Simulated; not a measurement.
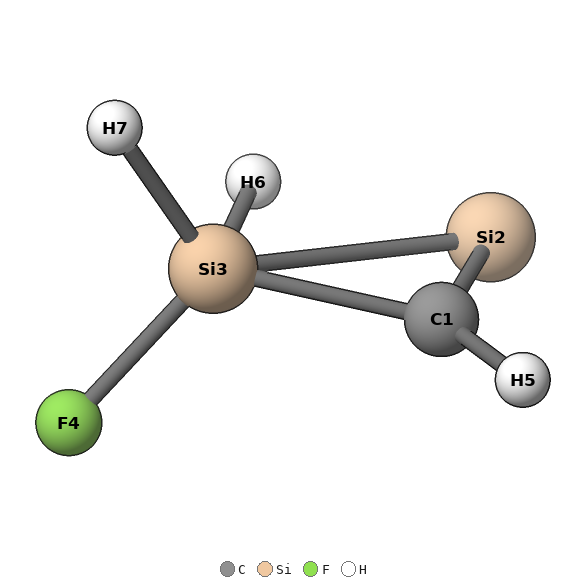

The computed structure is the end point of a PBE0-D4/def2-TZVP optimisation. No frequency run is at hand to confirm it as a minimum.

Which bond is the longest?

Answer. Si2–Si3, 2.499 Å.

What is the dihedral angle Si2–C1–Si3–F4?

Answer. 106° in size, that is anticlinal.

Timing: the PBE0-D4/def2-TZVP run behind this (7 atoms in its input) needed 16 s on 2 threads of Intel Xeon Platinum 8488C. The host was shared, and the program was a development build.
